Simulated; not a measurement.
# Simulated STM of Ni(110) with every third atom of each close-packed row removed, part 2 of 4

What would an STM show on Ni(110) with every third atom of each close-packed row removed at several biases?

Plane-wave DFT, PBE-D3(BJ), built-in PAW (the session's first sound run).

So far, work function, upper face (eV): step 2 (relaxation) 4.46.

### Step 3. Images and spectra

This step: plane-wave DFT, PBE-D3(BJ), built-in PAW; Tersoff-Hamann images.

In the Tersoff-Hamann model the current follows the density of the states between the Fermi level and the bias, at the tip's place. That density is a faint tail, so the mesh is dense, empty bands are added and converged tightly, and narrow windows give the spectrum.

The input, input.yaml:

```yaml
crystal:
  lattice:
    - [3.52, 0.0, 0.0]
    - [0.0, 7.4670476093, 0.0]
    - [0.0, 0.0, 21.9780317396]
  atoms:
    - { symbol: Ni, position: [0.0, 1.7e-09, 0.3867498282], spin: 0.7 }
    - { symbol: Ni, position: [0.0, 0.3333333317, 0.3867498282], spin: 0.7 }
    - { symbol: Ni, position: [0.0, 0.6666666667, 0.3867498282], spin: 0.7 }
    - { symbol: Ni, position: [0.5, 0.1666666667, 0.4433749141], spin: 0.7 }
    - { symbol: Ni, position: [0.5, 0.5000000017, 0.4433749141], spin: 0.7 }
    - { symbol: Ni, position: [0.5, 0.8333333317, 0.4433749141], spin: 0.7 }
    - { symbol: Ni, position: [0.0, -0.0016370614, 0.4974990542], spin: 0.7 }
    - { symbol: Ni, position: [0.0, 0.3349703948, 0.4974990542], spin: 0.7 }
    - { symbol: Ni, position: [0.0, 0.6666666667, 0.5005356756], spin: 0.7 }
    - { symbol: Ni, position: [0.5, 0.1666666667, 0.5561528876], spin: 0.7 }
    - { symbol: Ni, position: [0.5, 0.5015453676, 0.5552853696], spin: 0.7 }
    - { symbol: Ni, position: [0.5, 0.8317879657, 0.5552853696], spin: 0.7 }
    - { symbol: Ni, position: [0.0, 0.0024470241, 0.6048822674], spin: 0.7 }
    - { symbol: Ni, position: [0.0, 0.3308863092, 0.6048822674], spin: 0.7 }
magnetization:
  spin_polarized: true
kpoints:
  mp_grid: { grid: [18, 8, 1] }
hamiltonian:
  xc: pbe
  dispersion: d3bj
scf:
  occupations: { method: fermi_dirac, width: 0.05 }
  convergence: { dr2_threshold: 1.0e-09 }
  n_extra_bands: 28
efield:
  axis: 3
  dipole_correction: true
  ramp_position: 0.97
  ramp_width: 0.06
output:
  band_densities:
    - { e_range: [-0.3, 0] }
    - { e_range: [-1.0, 0] }
    - { e_range: [-2.0, 0] }
    - { e_range: [0, 0.3] }
    - { e_range: [0, 1.0] }
    - { e_range: [0, 2.0] }
    - { e_range: [-2.0, -1.8] }
    - { e_range: [-1.8, -1.6] }
    - { e_range: [-1.6, -1.4] }
    - { e_range: [-1.4, -1.2] }
    - { e_range: [-1.2, -1.0] }
    - { e_range: [-1.0, -0.8] }
    - { e_range: [-0.8, -0.6] }
    - { e_range: [-0.6, -0.4] }
    - { e_range: [-0.4, -0.2] }
    - { e_range: [-0.2, 0.0] }
    - { e_range: [0.0, 0.2] }
    - { e_range: [0.2, 0.4] }
    - { e_range: [0.4, 0.6] }
    - { e_range: [0.6, 0.8] }
    - { e_range: [0.8, 1.0] }
    - { e_range: [1.0, 1.2] }
    - { e_range: [1.2, 1.4] }
    - { e_range: [1.4, 1.6] }
    - { e_range: [1.6, 1.8] }
    - { e_range: [1.8, 2.0] }
  band_residual_tolerance: 0.0001
  dos: { projected: true, e_range: [-5, 4] }
  write_potential: true
  write_density: true
  volumetric_format: npy
```

Run with:

```
dft run input.yaml --threads 4 --pin off --max-ram 12288MiB --backend cpu --events-out ev --progress --plain --runs-dir out
```

Numbers of over 12 decimals in the logs are rounded to 6 here.

What it wrote:

```text
Warning: the band count 154 (scf.n_extra_bands) hosts the net moment |M| = 9.8000 μB (N_el = 252) but caps the reachable moment at 2·n_bands − N_el = 56.0000 μB, below the 158 bands that the automatic rule leaves for it — a moment growing past the seed, or the majority channel's smearing tail, pins there with fewer empty majority states than that count leaves; raise or omit scf.n_extra_bands unless the cap is intended
[...]
Crystal: 14 atoms, lattice volume = 577.671 Å³
Basis set: ecut = 420 eV, 11319 PW (Γ)
Bands: 154, of which v1, the nominal top of the filled ones, is band 126 counted from 1 (125 counted from 0)
Symmetry: 4 space group operations
k-points: 50 of 144
[...]
Starting moments: Σ|m| = 9.8 μB on 14 of 14 sites
[...]
SCF iter   1: F=—  HF=-81738.625844 eV  |F-HF|=—  |Δ(HF+E_count)|=         —  Δρ=3.07e-2 (↑2.68e-2 ↓3.07e-2)  dr2=1.54e1  dr2_m=3.52e0  M=12.457 μB ∫|m|=12.974 μB  β_m=1.00  ethr=3.10e-3  p=0.000 e·Å  D=6.05e-7 V/Å  ΔV_dip=-0.00 eV  dr2_dipole=6.65e-5  V_vac-E_F(+/−)=6.95/6.95 eV  ⟨swp⟩=9.5  Hψ=76650  notcnv=0  defer=645
[...]
SCF iter  21: F=-81752.200199 eV  HF=-81752.200199 eV  |F-HF|=2.47e-10  |Δ(HF+E_count)|=  3.20e-10  Δρ=1.69e-7 (↑6.48e-8 ↓1.69e-7)  dr2=1.87e-10  dr2_m=2.28e-11  M=10.059 μB ∫|m|=11.370 μB  ethr=1.00e-12  p=0.002 e·Å  D=7.63e-4 V/Å  ΔV_dip=-0.02 eV  dr2_dipole=2.02e-12  V_vac-E_F(+/−)=4.46/4.48 eV  ⟨swp⟩=17.2  Hψ=65936  notcnv=0
SCF 1 converged in 21 iterations: F = -81752.200199 eV  dr2 = 1.87e-10
[...]
SCF converged after 21 iterations
Magnetization: 10.0594 μB (131.0297 up, 120.9703 down)
Absolute magnetization: 11.3796 μB (∫|ρ↑−ρ↓|, with the PAW one-centre terms)
[...]
Per-site moments (μB) at R_I (Å): [(0.788387, 1.004058), (0.788387, 1.004058), (0.813652, 1.026719), (0.704774, 1.018130), (0.700572, 1.013033), (0.700572, 1.013033), (0.738394, 0.973611), (0.738394, 0.973611), (0.720456, 1.015933), (0.673841, 0.988989), (0.731047, 1.002781), (0.731047, 1.002781), (0.834525, 0.973611), (0.834525, 0.973611)]
Free energy (F): -81752.200199 eV
[...]
Internal energy: -81751.977551 eV  (E = F + TS)
E sigma→0 (E₀):  -81752.088875 eV
Entropy (-TS):   -0.222648 eV (-15.903 meV/atom)
Fermi energy:    1.547450 eV
Dipole field:    D = 0.000762 V/Å  (p = 0.002433 e·Å, saw-weighted, corrected)
Work function:   Φ+ = 4.4630 eV   Φ− = 4.4798 eV
[...]
--- Band table (eV; the first three rows and the last of 100) ---
  k-point 0 ↑: bands = [... 122 lower, 0.8084, 0.8544, 0.8764, 0.8890, 0.9342, 0.9655, 0.9670, 0.9981, ... 24 higher]
  k-point 1 ↑: bands = [... 122 lower, 0.8113, 0.8578, 0.9031, 0.9143, 0.9510, 0.9708, 1.0483, 1.0806, ... 24 higher]
  k-point 2 ↑: bands = [... 122 lower, 0.8356, 0.8760, 0.8839, 0.8935, 0.9308, 0.9451, 1.0875, 1.0928, ... 24 higher]
  k-point 49 ↓: bands = [... 122 lower, 1.7042, 1.7511, 1.7571, 1.7963, 1.8025, 1.8598, 1.8683, 1.9666, ... 24 higher]
--- Band densities, each state counted as filled ---
  window                                       electrons  max residual (eV)  cut levels
  e_range: [-0.3, 0]                 0.847222 + 7.333333             2.4e-6           0
  e_range: [-1, 0]                 16.118056 + 21.506944             2.4e-6           0
  e_range: [-2, 0]                 36.729167 + 39.722222             2.4e-6           0
  e_range: [0, 0.3]                  0.736111 + 6.916667             1.1e-5           0
  e_range: [0, 1]                   2.222222 + 11.062500             4.3e-5           0
  e_range: [0, 2]                   4.500000 + 13.631944             4.6e-5           0
  e_range: [-2, -1.8]                3.541667 + 3.027778             2.3e-6           0
  e_range: [-1.8, -1.6]              3.666667 + 3.361111             2.3e-6           0
  e_range: [-1.6, -1.4]              3.729167 + 4.402778             2.3e-6           0
  e_range: [-1.4, -1.2]              4.840278 + 3.694444             2.1e-6           0
  e_range: [-1.2, -1]                4.833333 + 3.729167             1.9e-6           0
  e_range: [-1, -0.8]                6.347222 + 3.652778             2.3e-6           0
  e_range: [-0.8, -0.6]              6.368056 + 3.659722             2.3e-6           0
  e_range: [-0.6, -0.4]              2.236111 + 4.722222             2.2e-6           0
  e_range: [-0.4, -0.2]              0.604167 + 4.368056             2.2e-6           0
  e_range: [-0.2, 0]                 0.562500 + 5.104167             2.4e-6           0
  e_range: [0, 0.2]                  0.465278 + 4.458333             3.6e-6           0
  e_range: [0.2, 0.4]                0.451389 + 4.180556             1.1e-5           0
  e_range: [0.4, 0.6]                0.576389 + 1.173611             9.5e-6           0
  e_range: [0.6, 0.8]                0.368056 + 0.750000             4.3e-5           0
  e_range: [0.8, 1]                  0.361111 + 0.500000             1.1e-5           0
  e_range: [1, 1.2]                  0.451389 + 0.555556             4.2e-5           0
  e_range: [1.2, 1.4]                0.520833 + 0.458333             4.6e-5           0
  e_range: [1.4, 1.6]                0.319444 + 0.465278             3.7e-5           0
  e_range: [1.6, 1.8]                0.527778 + 0.611111             4.0e-5           0
  e_range: [1.8, 2]                  0.458333 + 0.479167             1.4e-5           0
```

Wall time 14 min (4 threads of Arm Neoverse V2, shared host); peak memory 8.4 GiB.

This step gave:

- energy at zero smearing: -81752.0889 eV
- work function, upper face: 4.463 eV
- dipole along the normal: 0.002433 e·Å
- decay constant at -0.3 V: 1.155 Å⁻¹
- decay constant at -1 V: 1.173 Å⁻¹
- decay constant at -2 V: 1.203 Å⁻¹
- decay constant at +0.3 V: 1.102 Å⁻¹
- decay constant at +1 V: 1.091 Å⁻¹
- decay constant at +2 V: 0.9163 Å⁻¹

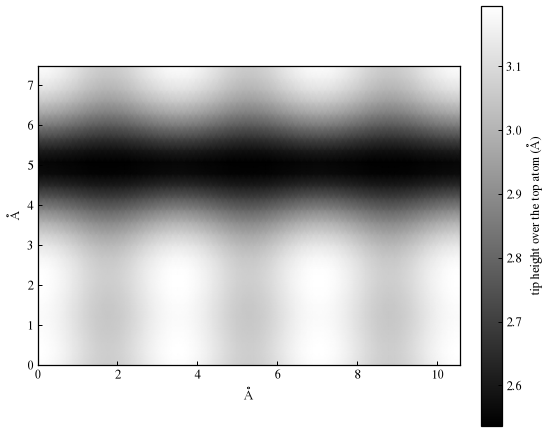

Tip height over the top atom over a1 and a2. Constant current at the density 2.366e-04 e/Å^3, sample bias +1 V, tip polarisation 0.4 along the up spin. The cell is repeated, with its origin at the lower left corner.

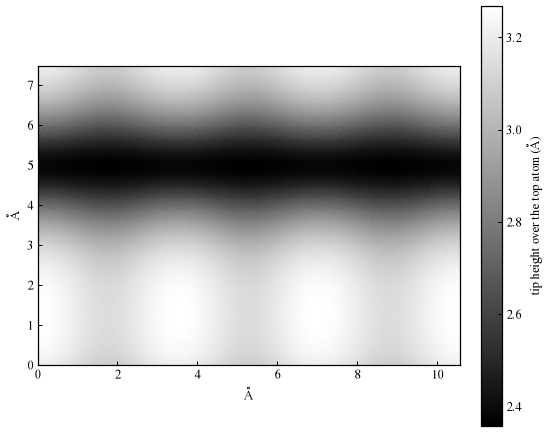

Tip height over the top atom over a1 and a2. Constant current at the density 8.748e-04 e/Å^3, sample bias +2 V. The cell is repeated, with its origin at the lower left corner.

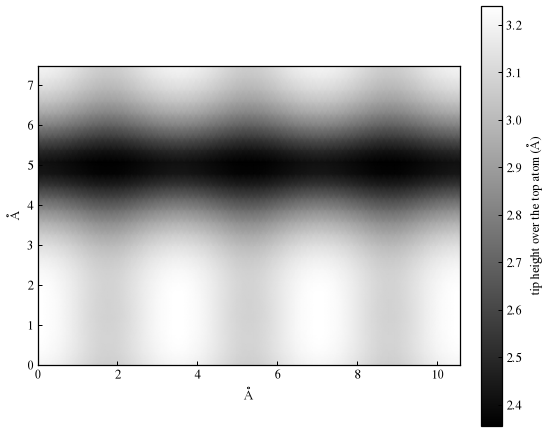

Tip height over the top atom over a1 and a2. Constant current at the density 6.838e-05 e/Å^3, sample bias -0.3 V. The cell is repeated, with its origin at the lower left corner.

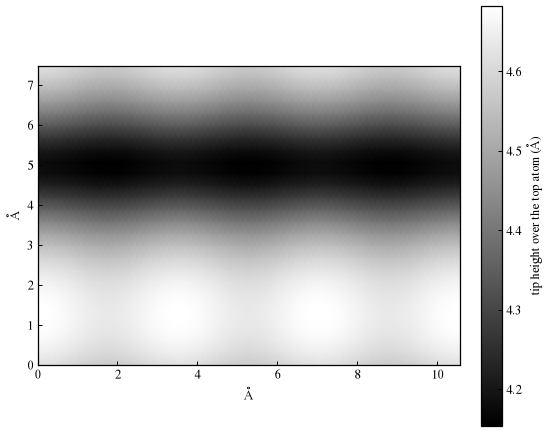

Tip height over the top atom over a1 and a2. Constant current at the density 6.264e-06 e/Å^3, sample bias -1 V. The cell is repeated, with its origin at the lower left corner.

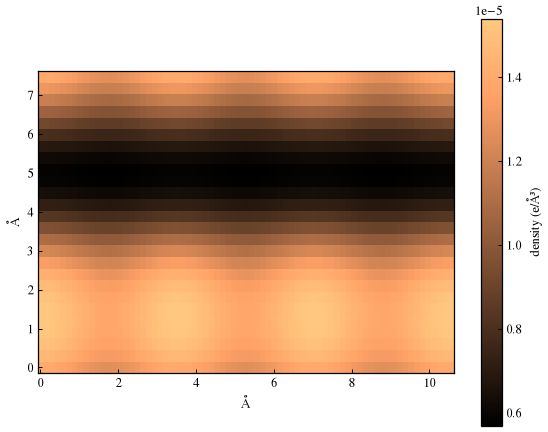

Density over a1 and a2. Constant height 4.5 Å over the top atom, sample bias +1 V. The cell is repeated, with its origin at the lower left corner.

Local density of states 4 A over the top atom against energy, zero at the Fermi level; values in e/(Å³ eV):

```
energy (eV)  mean over the cell  over Ni (atom 13)
      -1.90              2.0e-6             2.3e-6
      -1.70              4.5e-6             5.8e-6
      -1.50              5.6e-6             7.5e-6
      -1.30              8.5e-6             1.1e-5
      -1.10              9.2e-6             1.2e-5
      -0.90              1.1e-5             1.5e-5
      -0.70              1.1e-5             1.5e-5
      -0.50              2.5e-5             3.3e-5
      -0.30              3.6e-5             5.0e-5
      -0.10              2.0e-5             2.9e-5
       0.10              1.7e-5             2.2e-5
       0.30              5.1e-5             7.2e-5
       0.50              4.4e-5             6.1e-5
       0.70              2.8e-5             3.8e-5
       0.90              2.1e-5             2.7e-5
       1.10              2.4e-5             3.4e-5
       1.30              3.1e-5             4.5e-5
       1.50              5.7e-5             7.7e-5
       1.70              1.7e-4             2.2e-4
       1.90              2.6e-4             3.4e-4
```

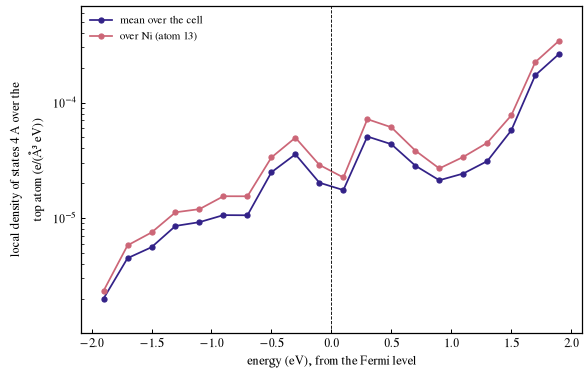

Local density of states 4 A over the top atom, plotted against energy.

Table of spin polarisation of the vacuum states at 4 A by energy, zero at the Fermi level:

```
energy (eV)  mean over the cell  over Ni (atom 13)
      -1.90               0.283              0.326
      -1.70               0.429              0.432
      -1.50               0.532              0.627
      -1.30               0.326              0.428
      -1.10               0.250              0.371
      -0.90               0.138              0.223
      -0.70              -0.119             0.0322
      -0.50               0.235              0.260
      -0.30               0.337              0.364
      -0.10               0.184              0.199
       0.10               0.341              0.332
       0.30              -0.673             -0.684
       0.50              -0.497             -0.560
       0.70              -0.320             -0.302
       0.90              -0.437             -0.478
       1.10               0.323              0.390
       1.30              0.0178             0.0275
       1.50               0.492              0.478
       1.70               0.570              0.532
       1.90               0.128              0.164
```

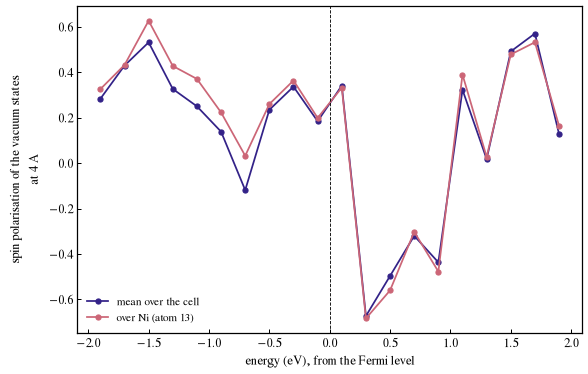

Spin polarisation of the vacuum states at 4 A, plotted against energy.

States from 0 to 2 eV. Planar mean of the window's density against height over the top atom:

```
height over the top atom (Å)  planar mean of the window's density (e/Å³)
                        1.50                                      0.0116
                        1.75                                     0.00775
                        2.00                                     0.00508
                        2.25                                     0.00330
                        2.50                                     0.00213
                        2.75                                     0.00137
                        3.00                                      8.7e-4
                        3.25                                      5.6e-4
                        3.50                                      3.5e-4
                        3.75                                      2.2e-4
                        4.00                                      1.4e-4
                        4.25                                      9.0e-5
                        4.50                                      5.7e-5
                        4.75                                      3.6e-5
                        5.00                                      2.2e-5
                        5.25                                      1.4e-5
                        5.50                                      8.9e-6
                        5.75                                      5.6e-6
                        6.00                                      3.5e-6
                        6.25                                      2.2e-6
                        6.50                                      1.4e-6
                        6.75                                      8.6e-7
                        7.00                                      5.3e-7
```

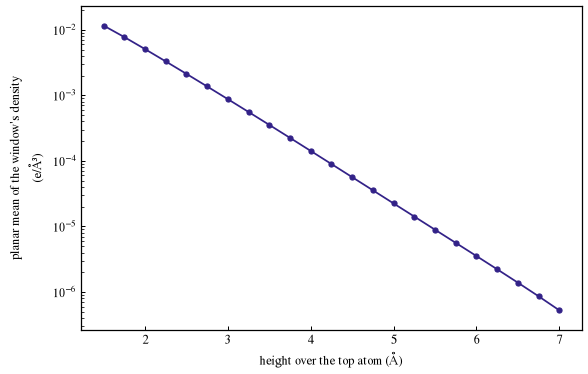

Planar mean of the window's density against height over the top atom.

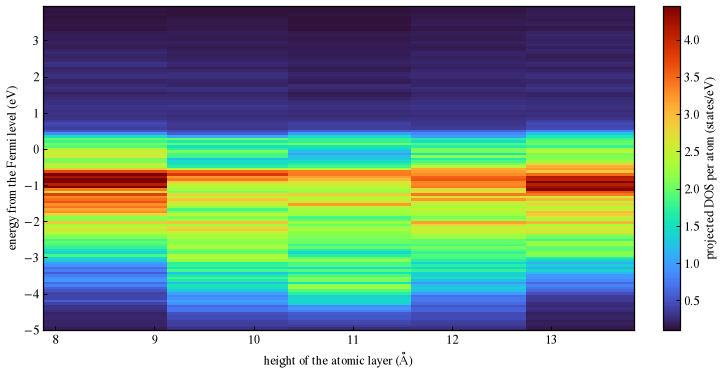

Projected DOS per atom over height of the atomic layer and energy from the Fermi level. Layers: Ni3 Ni3 Ni3 Ni3 Ni2 from below.

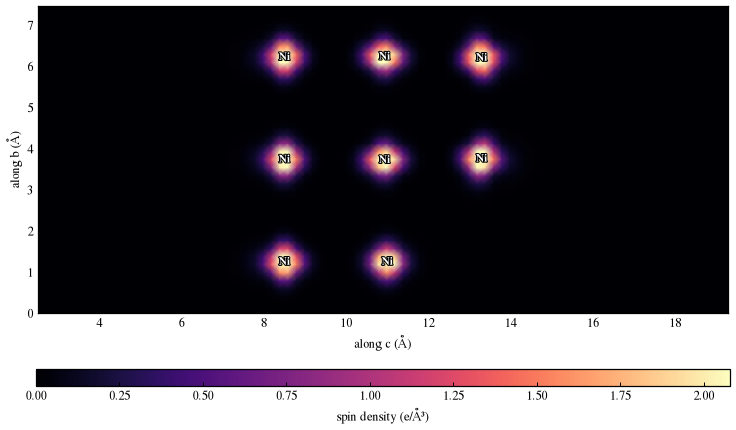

Spin density in the cb plane at fractional x = 0.000, with atoms of Ni within 0.2 Å of it. The map starts off the cell's origin, so that atoms lie inside it. The far vacuum is left out of the map.

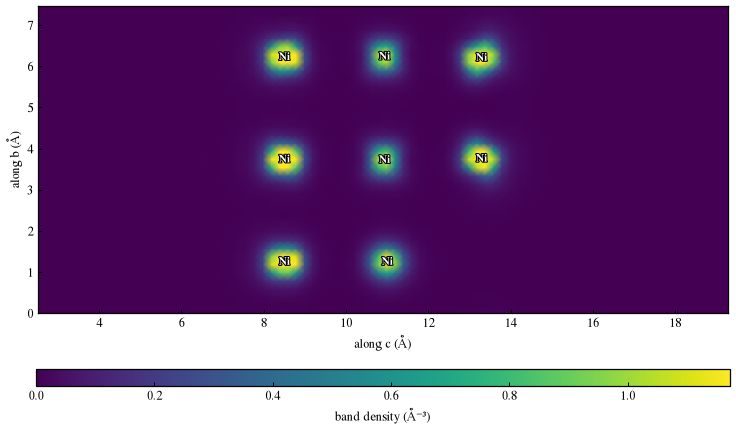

Band density in the cb plane at fractional x = 0.000, with atoms of Ni within 0.2 Å of it. The map starts off the cell's origin, so that atoms lie inside it. The far vacuum is left out of the map.

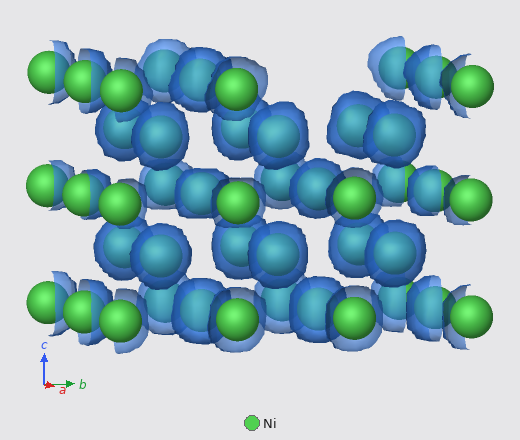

Surface of band density = 0.1 Å⁻³, which holds about 70 % of the integral of its size. 2×1×1 cells are drawn.

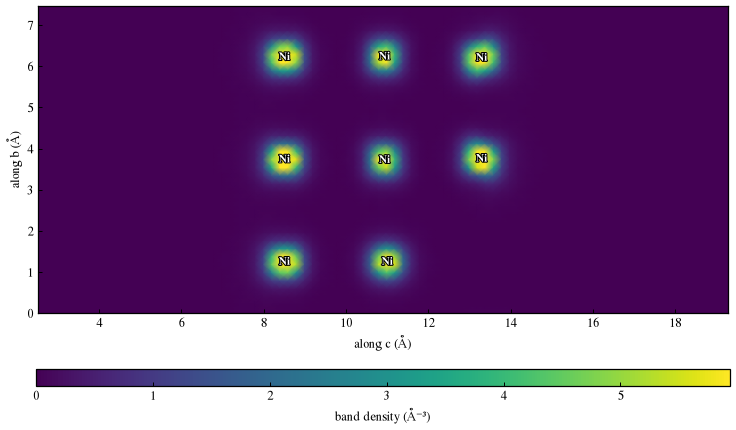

Band density in the cb plane at fractional x = 0.000, with atoms of Ni within 0.2 Å of it. The map starts off the cell's origin, so that atoms lie inside it. The far vacuum is left out of the map.

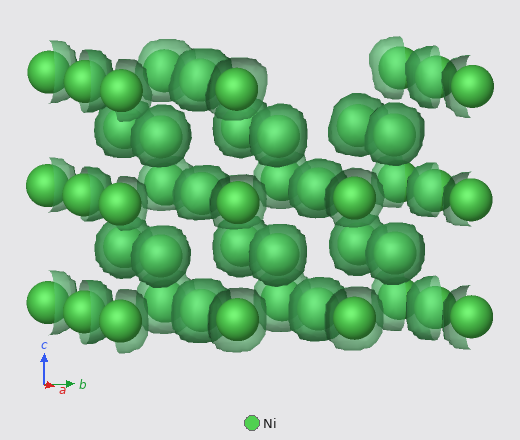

Surface of band density = 0.51 Å⁻³, which holds about 70 % of the integral of its size. 2×1×1 cells are drawn.

By hand: a state at energy E under a flat barrier decays with κ = 0.512 √(barrier in eV) Å⁻¹. For the window at +0.3 V the mean barrier is 4.46 − (+0.15) = 4.31 eV, so κ = 1.06 Å⁻¹ for states at the zone centre; the fit gives 1.10 Å⁻¹. It is larger, as for states with momentum along the surface, which decay faster.

Over the biases and setpoints the corrugation runs from 0.40 to 0.92 Å.

[end of part 2 of 4]

[Logs are printed without paths, hosts, clocks, repeated set-up lines and the standing remarks that a program may print on its own settings, such as how far it seeks lower states.]

[Hosts, paths, dates, database ids (printed as entryN), source tags and the programs' standing remarks are cut or masked in the printed files.]
